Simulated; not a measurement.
# Layer-resolved density of states of Mg/Cd(0001)

The density of states of Mg/Cd(0001), projected onto the atoms of each layer (PBE, 6 × 6 k-points in the plane). Symbols along the top name the layers, the dashed line is the Fermi level. The brightest or darkest 1 % of values share one colour.

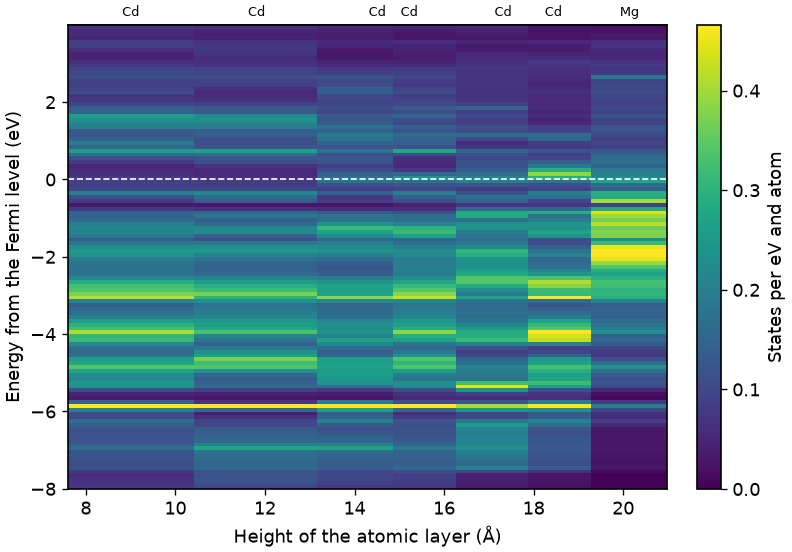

Within 1 eV of the Fermi level the Mg layer at 20.1 Å has the most states, 0.22 per eV and atom, and the Cd layers at 9.0, 11.8 and 14.5 Å the fewest, 0.11. There is one Mg atom to 15.4 Å² of surface. Mg sits on the upper face alone, in fcc hollows; whether it would rather sit elsewhere isn't told here. The lower face is bare.

Unless a measurement is named, the values are calculated.

The run (relaxation of atoms and DOS, PBE, MgCd8, 18 atoms, k-mesh 6×6×1, cutoff 420 eV) took 22 min on 4 threads of Arm Neoverse V1, shared host.
